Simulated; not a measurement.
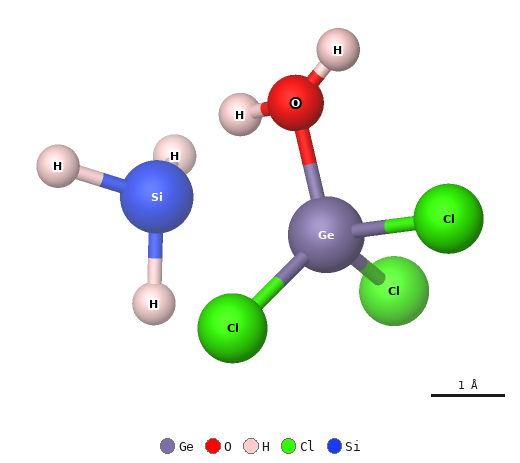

*The starting structure (ball-and-stick view, seen at a tilt). Sticks mark near contacts.*

Bond lengths as drawn: Cl–Ge 2.13 to 2.17 Å, Ge–O 1.87 Å, H–O 0.96 to 1.11 Å and H–Si 1.49 Å.

Molecular dynamics, with input and output: GeSiH₅Cl₃O (part 1 of 3)

GeSiH₅Cl₃O, computed with RHF/def2-SVP.

It belongs to a series of runs on one base structure; here: dynamics from the highest image of the converged band.

Input file
```yaml
crystal:
  periodic: [false, false, false]
  atoms:
    - { symbol: Ge, position_ang: [0.079436, 0.001871, -0.057792] }
    - { symbol: O, position_ang: [-0.275221, -0.026896, 1.782593] }
    - { symbol: H, position_ang: [-1.063674, 0.274523, 2.236167] }
    - { symbol: Cl, position_ang: [2.005834, 0.718341, -0.61812] }
    - { symbol: Cl, position_ang: [-1.200107, 1.717708, -0.399537] }
    - { symbol: Cl, position_ang: [-0.831716, -1.466466, -1.315732] }
    - { symbol: Si, position_ang: [1.505962, -2.412735, 1.169941] }
    - { symbol: H, position_ang: [0.744307, -3.663397, 1.455548] }
    - { symbol: H, position_ang: [2.110516, -2.57861, -0.178] }
    - { symbol: H, position_ang: [2.634672, -2.343621, 2.14248] }
    - { symbol: H, position_ang: [0.28469, -0.983114, 1.863948] }
basis:
  gaussian: { orbitals: def2-SVP }
hamiltonian:
  xc: hf
md:
  timestep: 0.5
  n_steps: 200
  ensemble: nve
  temperature: 300.0
  initial_velocities: maxwell_boltzmann
  seed: 2505
```

Hardware: 4 threads of Arm Neoverse V2, 24 GiB of memory available, shared host.

Launched with:
```bash
dft run input.yaml --threads 4 --pin off --max-ram 5120MiB --backend cpu --events-out ev --progress --plain --runs-dir out
```

The program's output
```
Engine: dft, aarch64-unknown-linux-gnu
Functional definition: HF
  exchange = exact_x
  correlation = 0
1438 factors; integrals over basis functions are off by at most 4.0e-4 eV
mean field evaluation 1: about -103937.4288 eV, gradient 3.3e1 eV
mean field evaluation 2: about -103937.4786 eV, gradient 3.3e1 eV
mean field evaluation 4: about -103940.4043 eV, gradient 3.1e0 eV
mean field evaluation 8: about -103940.4462 eV, gradient 4.7e-4 eV
mean field -103940.44619242 eV, -3819.7409442066 hartree, gradient 1.6e-5 eV, S^2 0.000000; 0 other end points of the search recorded, 0 dependent functions left out
the calculation of the forces begins
reference -103940.44619242 eV, -3819.7409442066 hartree; 55, 55 occupied and 88, 88 virtual orbitals, 1438 factors
md step     0: t =     0.00 fs  T =   300.0 K  F+E_penalty+E_count = -103940.44619242 eV  E_kin = 0.349002 eV  conserved = -103940.09719042 eV  (36 SCF iters)
these checks for a lower state are left out or cut short: starts, cluster_reference, orbital_swaps, neighbouring_geometries, increment
1438 factors; integrals over basis functions are off by at most 3.9e-4 eV
mean field evaluation 16: about -103940.4384 eV, gradient 1.4e-3 eV
mean field -103940.43836717 eV, -3819.7406566338 hartree, gradient 1.9e-5 eV, S^2 0.000000; 0 other end points of the search recorded, 0 dependent functions left out
the calculation of the forces begins
reference -103940.43836717 eV, -3819.7406566338 hartree; 55, 55 occupied and 88, 88 virtual orbitals, 1438 factors
md step     1: t =     0.50 fs  T =   293.4 K  F+E_penalty+E_count = -103940.43836717 eV  E_kin = 0.341354 eV  conserved = -103940.09701355 eV  (37 SCF iters)
[... from here on the SCF iterations and repeated set-up lines of each step are left out, up to the last step ...]
md step     2: t =     1.00 fs  T =   276.4 K  F+E_penalty+E_count = -103940.41798208 eV  E_kin = 0.321538 eV  conserved = -103940.09644372 eV  (36 SCF iters)
md step     3: t =     1.50 fs  T =   256.3 K  F+E_penalty+E_count = -103940.39395325 eV  E_kin = 0.298190 eV  conserved = -103940.09576305 eV  (37 SCF iters)
md step     4: t =     2.00 fs  T =   241.8 K  F+E_penalty+E_count = -103940.37669802 eV  E_kin = 0.281314 eV  conserved = -103940.09538359 eV  (37 SCF iters)
md step     5: t =     2.50 fs  T =   237.7 K  F+E_penalty+E_count = -103940.37203102 eV  E_kin = 0.276537 eV  conserved = -103940.09549448 eV  (37 SCF iters)
md step     6: t =     3.00 fs  T =   242.9 K  F+E_penalty+E_count = -103940.37840320 eV  E_kin = 0.282520 eV  conserved = -103940.09588326 eV  (37 SCF iters)
md step     7: t =     3.50 fs  T =   252.6 K  F+E_penalty+E_count = -103940.38996587 eV  E_kin = 0.293806 eV  conserved = -103940.09615951 eV  (37 SCF iters)
md step     8: t =     4.00 fs  T =   263.3 K  F+E_penalty+E_count = -103940.40236611 eV  E_kin = 0.306277 eV  conserved = -103940.09608930 eV  (37 SCF iters)
md step     9: t =     4.50 fs  T =   275.7 K  F+E_penalty+E_count = -103940.41643796 eV  E_kin = 0.320742 eV  conserved = -103940.09569554 eV  (37 SCF iters)
md step    10: t =     5.00 fs  T =   294.8 K  F+E_penalty+E_count = -103940.43809460 eV  E_kin = 0.342953 eV  conserved = -103940.09514188 eV  (37 SCF iters)
md step    11: t =     5.50 fs  T =   327.8 K  F+E_penalty+E_count = -103940.47594636 eV  E_kin = 0.381350 eV  conserved = -103940.09459647 eV  (37 SCF iters)
md step    12: t =     6.00 fs  T =   382.1 K  F+E_penalty+E_count = -103940.53868922 eV  E_kin = 0.444509 eV  conserved = -103940.09418043 eV  (37 SCF iters)
md step    13: t =     6.50 fs  T =   463.5 K  F+E_penalty+E_count = -103940.63318840 eV  E_kin = 0.539200 eV  conserved = -103940.09398796 eV  (37 SCF iters)
md step    14: t =     7.00 fs  T =   575.0 K  F+E_penalty+E_count = -103940.76309292 eV  E_kin = 0.668962 eV  conserved = -103940.09413091 eV  (36 SCF iters)
md step    15: t =     7.50 fs  T =   715.7 K  F+E_penalty+E_count = -103940.92736797 eV  E_kin = 0.832591 eV  conserved = -103940.09477709 eV  (36 SCF iters)
md step    16: t =     8.00 fs  T =   878.6 K  F+E_penalty+E_count = -103941.11824948 eV  E_kin = 1.022123 eV  conserved = -103940.09612645 eV  (36 SCF iters)
md step    17: t =     8.50 fs  T =  1049.1 K  F+E_penalty+E_count = -103941.31881675 eV  E_kin = 1.220478 eV  conserved = -103940.09833844 eV  (35 SCF iters)
md step    18: t =     9.00 fs  T =  1203.2 K  F+E_penalty+E_count = -103941.50113179 eV  E_kin = 1.399698 eV  conserved = -103940.10143348 eV  (36 SCF iters)
md step    19: t =     9.50 fs  T =  1307.6 K  F+E_penalty+E_count = -103941.62637893 eV  E_kin = 1.521220 eV  conserved = -103940.10515899 eV  (37 SCF iters)
md step    20: t =    10.00 fs  T =  1324.6 K  F+E_penalty+E_count = -103941.64951520 eV  E_kin = 1.540933 eV  conserved = -103940.10858226 eV  (36 SCF iters)
md step    21: t =    10.50 fs  T =  1225.2 K  F+E_penalty+E_count = -103941.53480118 eV  E_kin = 1.425377 eV  conserved = -103940.10942434 eV  (36 SCF iters)
md step    22: t =    11.00 fs  T =  1018.9 K  F+E_penalty+E_count = -103941.28995629 eV  E_kin = 1.185336 eV  conserved = -103940.10462058 eV  (35 SCF iters)
md step    23: t =    11.50 fs  T =   784.2 K  F+E_penalty+E_count = -103941.00642297 eV  E_kin = 0.912288 eV  conserved = -103940.09413515 eV  (34 SCF iters)
md step    24: t =    12.00 fs  T =   657.7 K  F+E_penalty+E_count = -103940.85023740 eV  E_kin = 0.765134 eV  conserved = -103940.08510349 eV  (34 SCF iters)
md step    25: t =    12.50 fs  T =   746.6 K  F+E_penalty+E_count = -103940.95515910 eV  E_kin = 0.868551 eV  conserved = -103940.08660787 eV  (35 SCF iters)
md step    26: t =    13.00 fs  T =  1032.5 K  F+E_penalty+E_count = -103941.29861756 eV  E_kin = 1.201095 eV  conserved = -103940.09752261 eV  (35 SCF iters)
md step    27: t =    13.50 fs  T =  1383.1 K  F+E_penalty+E_count = -103941.71715980 eV  E_kin = 1.609069 eV  conserved = -103940.10809121 eV  (34 SCF iters)
md step    28: t =    14.00 fs  T =  1658.6 K  F+E_penalty+E_count = -103942.04165173 eV  E_kin = 1.929460 eV  conserved = -103940.11219215 eV  (34 SCF iters)
md step    29: t =    14.50 fs  T =  1788.9 K  F+E_penalty+E_count = -103942.19167287 eV  E_kin = 2.081055 eV  conserved = -103940.11061755 eV  (34 SCF iters)
md step    30: t =    15.00 fs  T =  1776.5 K  F+E_penalty+E_count = -103942.17329047 eV  E_kin = 2.066653 eV  conserved = -103940.10663753 eV  (34 SCF iters)
md step    31: t =    15.50 fs  T =  1661.0 K  F+E_penalty+E_count = -103942.03488443 eV  E_kin = 1.932281 eV  conserved = -103940.10260313 eV  (34 SCF iters)
md step    32: t =    16.00 fs  T =  1488.9 K  F+E_penalty+E_count = -103941.83152280 eV  E_kin = 1.732147 eV  conserved = -103940.09937549 eV  (34 SCF iters)
md step    33: t =    16.50 fs  T =  1300.6 K  F+E_penalty+E_count = -103941.60995183 eV  E_kin = 1.513027 eV  conserved = -103940.09692446 eV  (34 SCF iters)
md step    34: t =    17.00 fs  T =  1128.0 K  F+E_penalty+E_count = -103941.40720360 eV  E_kin = 1.312233 eV  conserved = -103940.09497014 eV  (34 SCF iters)
md step    35: t =    17.50 fs  T =   997.3 K  F+E_penalty+E_count = -103941.25355802 eV  E_kin = 1.160153 eV  conserved = -103940.09340480 eV  (35 SCF iters)
md step    36: t =    18.00 fs  T =   929.1 K  F+E_penalty+E_count = -103941.17333836 eV  E_kin = 1.080881 eV  conserved = -103940.09245741 eV  (35 SCF iters)
md step    37: t =    18.50 fs  T =   935.8 K  F+E_penalty+E_count = -103941.18116572 eV  E_kin = 1.088687 eV  conserved = -103940.09247828 eV  (35 SCF iters)
md step    38: t =    19.00 fs  T =  1017.1 K  F+E_penalty+E_count = -103941.27676314 eV  E_kin = 1.183237 eV  conserved = -103940.09352661 eV  (35 SCF iters)
md step    39: t =    19.50 fs  T =  1159.5 K  F+E_penalty+E_count = -103941.44410411 eV  E_kin = 1.348873 eV  conserved = -103940.09523150 eV  (34 SCF iters)
md step    40: t =    20.00 fs  T =  1340.7 K  F+E_penalty+E_count = -103941.65681598 eV  E_kin = 1.559716 eV  conserved = -103940.09710001 eV  (34 SCF iters)
md step    41: t =    20.50 fs  T =  1535.8 K  F+E_penalty+E_count = -103941.88557219 eV  E_kin = 1.786702 eV  conserved = -103940.09887007 eV  (37 SCF iters)
md step    42: t =    21.00 fs  T =  1720.7 K  F+E_penalty+E_count = -103942.10236320 eV  E_kin = 2.001793 eV  conserved = -103940.10057045 eV  (34 SCF iters)
md step    43: t =    21.50 fs  T =  1872.5 K  F+E_penalty+E_count = -103942.28064312 eV  E_kin = 2.178317 eV  conserved = -103940.10232615 eV  (34 SCF iters)
md step    44: t =    22.00 fs  T =  1968.5 K  F+E_penalty+E_count = -103942.39412303 eV  E_kin = 2.290038 eV  conserved = -103940.10408480 eV  (34 SCF iters)
md step    45: t =    22.50 fs  T =  1988.2 K  F+E_penalty+E_count = -103942.41826241 eV  E_kin = 2.312904 eV  conserved = -103940.10535832 eV  (34 SCF iters)
md step    46: t =    23.00 fs  T =  1919.4 K  F+E_penalty+E_count = -103942.33801981 eV  E_kin = 2.232867 eV  conserved = -103940.10515241 eV  (34 SCF iters)
md step    47: t =    23.50 fs  T =  1770.6 K  F+E_penalty+E_count = -103942.16222059 eV  E_kin = 2.059776 eV  conserved = -103940.10244417 eV  (34 SCF iters)
md step    48: t =    24.00 fs  T =  1581.3 K  F+E_penalty+E_count = -103941.93691213 eV  E_kin = 1.839551 eV  conserved = -103940.09736115 eV  (34 SCF iters)
md step    49: t =    24.50 fs  T =  1417.5 K  F+E_penalty+E_count = -103941.74112705 eV  E_kin = 1.649004 eV  conserved = -103940.09212280 eV  (34 SCF iters)
md step    50: t =    25.00 fs  T =  1344.1 K  F+E_penalty+E_count = -103941.65358621 eV  E_kin = 1.563671 eV  conserved = -103940.08991537 eV  (35 SCF iters)
md step    51: t =    25.50 fs  T =  1388.7 K  F+E_penalty+E_count = -103941.70749211 eV  E_kin = 1.615555 eV  conserved = -103940.09193742 eV  (34 SCF iters)
md step    52: t =    26.00 fs  T =  1527.4 K  F+E_penalty+E_count = -103941.87321064 eV  E_kin = 1.776898 eV  conserved = -103940.09631264 eV  (34 SCF iters)
md step    53: t =    26.50 fs  T =  1704.8 K  F+E_penalty+E_count = -103942.08354090 eV  E_kin = 1.983209 eV  conserved = -103940.10033159 eV  (34 SCF iters)
md step    54: t =    27.00 fs  T =  1865.4 K  F+E_penalty+E_count = -103942.27273561 eV  E_kin = 2.170123 eV  conserved = -103940.10261254 eV  (34 SCF iters)
md step    55: t =    27.50 fs  T =  1973.5 K  F+E_penalty+E_count = -103942.39899928 eV  E_kin = 2.295879 eV  conserved = -103940.10311985 eV  (34 SCF iters)
md step    56: t =    28.00 fs  T =  2016.0 K  F+E_penalty+E_count = -103942.44759066 eV  E_kin = 2.345239 eV  conserved = -103940.10235199 eV  (34 SCF iters)
md step    57: t =    28.50 fs  T =  1997.6 K  F+E_penalty+E_count = -103942.42477819 eV  E_kin = 2.323906 eV  conserved = -103940.10087175 eV  (34 SCF iters)
md step    58: t =    29.00 fs  T =  1934.5 K  F+E_penalty+E_count = -103942.34966264 eV  E_kin = 2.250495 eV  conserved = -103940.09916732 eV  (34 SCF iters)
md step    59: t =    29.50 fs  T =  1847.2 K  F+E_penalty+E_count = -103942.24650627 eV  E_kin = 2.148910 eV  conserved = -103940.09759646 eV  (34 SCF iters)
md step    60: t =    30.00 fs  T =  1755.6 K  F+E_penalty+E_count = -103942.13874404 eV  E_kin = 2.042372 eV  conserved = -103940.09637253 eV  (34 SCF iters)
md step    61: t =    30.50 fs  T =  1675.8 K  F+E_penalty+E_count = -103942.04512834 eV  E_kin = 1.949539 eV  conserved = -103940.09558938 eV  (35 SCF iters)
md step    62: t =    31.00 fs  T =  1618.3 K  F+E_penalty+E_count = -103941.97784095 eV  E_kin = 1.882591 eV  conserved = -103940.09524961 eV  (35 SCF iters)
md step    63: t =    31.50 fs  T =  1587.6 K  F+E_penalty+E_count = -103941.94221966 eV  E_kin = 1.846945 eV  conserved = -103940.09527474 eV  (35 SCF iters)
md step    64: t =    32.00 fs  T =  1583.7 K  F+E_penalty+E_count = -103941.93793527 eV  E_kin = 1.842437 eV  conserved = -103940.09549856 eV  (35 SCF iters)
md step    65: t =    32.50 fs  T =  1604.0 K  F+E_penalty+E_count = -103941.96163047 eV  E_kin = 1.865949 eV  conserved = -103940.09568104 eV  (35 SCF iters)
md step    66: t =    33.00 fs  T =  1646.2 K  F+E_penalty+E_count = -103942.01064625 eV  E_kin = 1.915043 eV  conserved = -103940.09560361 eV  (35 SCF iters)
md step    67: t =    33.50 fs  T =  1711.4 K  F+E_penalty+E_count = -103942.08622353 eV  E_kin = 1.990959 eV  conserved = -103940.09526502 eV  (35 SCF iters)
md step    68: t =    34.00 fs  T =  1803.7 K  F+E_penalty+E_count = -103942.19329688 eV  E_kin = 2.098279 eV  conserved = -103940.09501796 eV  (35 SCF iters)
md step    69: t =    34.50 fs  T =  1925.3 K  F+E_penalty+E_count = -103942.33514713 eV  E_kin = 2.239762 eV  conserved = -103940.09538504 eV  (35 SCF iters)
md step    70: t =    35.00 fs  T =  2071.0 K  F+E_penalty+E_count = -103942.50583908 eV  E_kin = 2.409233 eV  conserved = -103940.09660581 eV  (34 SCF iters)
md step    71: t =    35.50 fs  T =  2225.0 K  F+E_penalty+E_count = -103942.68688701 eV  E_kin = 2.588452 eV  conserved = -103940.09843473 eV  (34 SCF iters)
md step    72: t =    36.00 fs  T =  2364.3 K  F+E_penalty+E_count = -103942.85097911 eV  E_kin = 2.750536 eV  conserved = -103940.10044316 eV  (34 SCF iters)
md step    73: t =    36.50 fs  T =  2463.9 K  F+E_penalty+E_count = -103942.96868584 eV  E_kin = 2.866322 eV  conserved = -103940.10236418 eV  (34 SCF iters)
md step    74: t =    37.00 fs  T =  2500.8 K  F+E_penalty+E_count = -103943.01330070 eV  E_kin = 2.909278 eV  conserved = -103940.10402260 eV  (34 SCF iters)
md step    75: t =    37.50 fs  T =  2458.0 K  F+E_penalty+E_count = -103942.96449899 eV  E_kin = 2.859527 eV  conserved = -103940.10497209 eV  (34 SCF iters)
md step    76: t =    38.00 fs  T =  2330.6 K  F+E_penalty+E_count = -103942.81557519 eV  E_kin = 2.711280 eV  conserved = -103940.10429562 eV  (29 SCF iters)
md step    77: t =    38.50 fs  T =  2136.4 K  F+E_penalty+E_count = -103942.58642287 eV  E_kin = 2.485342 eV  conserved = -103940.10108061 eV  (28 SCF iters)
md step    78: t =    39.00 fs  T =  1924.6 K  F+E_penalty+E_count = -103942.33469637 eV  E_kin = 2.239015 eV  conserved = -103940.09568134 eV  (28 SCF iters)
md step    79: t =    39.50 fs  T =  1767.8 K  F+E_penalty+E_count = -103942.14724252 eV  E_kin = 2.056526 eV  conserved = -103940.09071613 eV  (29 SCF iters)
md step    80: t =    40.00 fs  T =  1728.1 K  F+E_penalty+E_count = -103942.10007202 eV  E_kin = 2.010408 eV  conserved = -103940.08966412 eV  (29 SCF iters)
md step    81: t =    40.50 fs  T =  1818.5 K  F+E_penalty+E_count = -103942.20886985 eV  E_kin = 2.115509 eV  conserved = -103940.09336044 eV  (29 SCF iters)
md step    82: t =    41.00 fs  T =  1993.2 K  F+E_penalty+E_count = -103942.41768431 eV  E_kin = 2.318772 eV  conserved = -103940.09891256 eV  (28 SCF iters)
md step    83: t =    41.50 fs  T =  2180.8 K  F+E_penalty+E_count = -103942.63976934 eV  E_kin = 2.536958 eV  conserved = -103940.10281160 eV  (28 SCF iters)
md step    84: t =    42.00 fs  T =  2325.2 K  F+E_penalty+E_count = -103942.80884526 eV  E_kin = 2.704966 eV  conserved = -103940.10387876 eV  (28 SCF iters)
md step    85: t =    42.50 fs  T =  2403.4 K  F+E_penalty+E_count = -103942.89905586 eV  E_kin = 2.795976 eV  conserved = -103940.10308015 eV  (28 SCF iters)
md step    86: t =    43.00 fs  T =  2417.1 K  F+E_penalty+E_count = -103942.91368744 eV  E_kin = 2.811939 eV  conserved = -103940.10174875 eV  (31 SCF iters)
md step    87: t =    43.50 fs  T =  2377.8 K  F+E_penalty+E_count = -103942.86672632 eV  E_kin = 2.766246 eV  conserved = -103940.10048008 eV  (28 SCF iters)
md step    88: t =    44.00 fs  T =  2298.9 K  F+E_penalty+E_count = -103942.77362855 eV  E_kin = 2.674368 eV  conserved = -103940.09926068 eV  (28 SCF iters)
md step    89: t =    44.50 fs  T =  2194.3 K  F+E_penalty+E_count = -103942.65073469 eV  E_kin = 2.552742 eV  conserved = -103940.09799259 eV  (28 SCF iters)
md step    90: t =    45.00 fs  T =  2079.7 K  F+E_penalty+E_count = -103942.51617747 eV  E_kin = 2.419434 eV  conserved = -103940.09674396 eV  (29 SCF iters)
md step    91: t =    45.50 fs  T =  1971.0 K  F+E_penalty+E_count = -103942.38857471 eV  E_kin = 2.292895 eV  conserved = -103940.09567931 eV  (29 SCF iters)
md step    92: t =    46.00 fs  T =  1881.9 K  F+E_penalty+E_count = -103942.28426108 eV  E_kin = 2.189321 eV  conserved = -103940.09493978 eV  (29 SCF iters)
md step    93: t =    46.50 fs  T =  1822.5 K  F+E_penalty+E_count = -103942.21480120 eV  E_kin = 2.120209 eV  conserved = -103940.09459196 eV  (29 SCF iters)
md step    94: t =    47.00 fs  T =  1797.4 K  F+E_penalty+E_count = -103942.18566053 eV  E_kin = 2.091028 eV  conserved = -103940.09463295 eV  (29 SCF iters)
md step    95: t =    47.50 fs  T =  1806.1 K  F+E_penalty+E_count = -103942.19614426 eV  E_kin = 2.101149 eV  conserved = -103940.09499487 eV  (29 SCF iters)
md step    96: t =    48.00 fs  T =  1843.9 K  F+E_penalty+E_count = -103942.24057639 eV  E_kin = 2.145055 eV  conserved = -103940.09552097 eV  (28 SCF iters)
md step    97: t =    48.50 fs  T =  1903.9 K  F+E_penalty+E_count = -103942.31081649 eV  E_kin = 2.214827 eV  conserved = -103940.09598908 eV  (28 SCF iters)
md step    98: t =    49.00 fs  T =  1980.1 K  F+E_penalty+E_count = -103942.39976945 eV  E_kin = 2.303581 eV  conserved = -103940.09618855 eV  (28 SCF iters)
md step    99: t =    49.50 fs  T =  2070.3 K  F+E_penalty+E_count = -103942.50451345 eV  E_kin = 2.408418 eV  conserved = -103940.09609565 eV  (28 SCF iters)
md step   100: t =    50.00 fs  T =  2175.1 K  F+E_penalty+E_count = -103942.62644341 eV  E_kin = 2.530436 eV  conserved = -103940.09600755 eV  (29 SCF iters)
md step   101: t =    50.50 fs  T =  2295.4 K  F+E_penalty+E_count = -103942.76671283 eV  E_kin = 2.670320 eV  conserved = -103940.09639242 eV  (28 SCF iters)
md step   102: t =    51.00 fs  T =  2425.7 K  F+E_penalty+E_count = -103942.91941618 eV  E_kin = 2.821946 eV  conserved = -103940.09747026 eV  (28 SCF iters)
md step   103: t =    51.50 fs  T =  2552.6 K  F+E_penalty+E_count = -103943.06850571 eV  E_kin = 2.969520 eV  conserved = -103940.09898586 eV  (28 SCF iters)
md step   104: t =    52.00 fs  T =  2657.1 K  F+E_penalty+E_count = -103943.19161662 eV  E_kin = 3.091163 eV  conserved = -103940.10045385 eV  (28 SCF iters)
md step   105: t =    52.50 fs  T =  2721.4 K  F+E_penalty+E_count = -103943.26742884 eV  E_kin = 3.165925 eV  conserved = -103940.10150400 eV  (28 SCF iters)
md step   106: t =    53.00 fs  T =  2733.2 K  F+E_penalty+E_count = -103943.28158184 eV  E_kin = 3.179674 eV  conserved = -103940.10190772 eV  (27 SCF iters)
```

Time and hardware: the run behind this (11 atoms in its input) took 7.9 min on 4 threads of Arm Neoverse V2. The machine was shared with other jobs. The program was a development build.
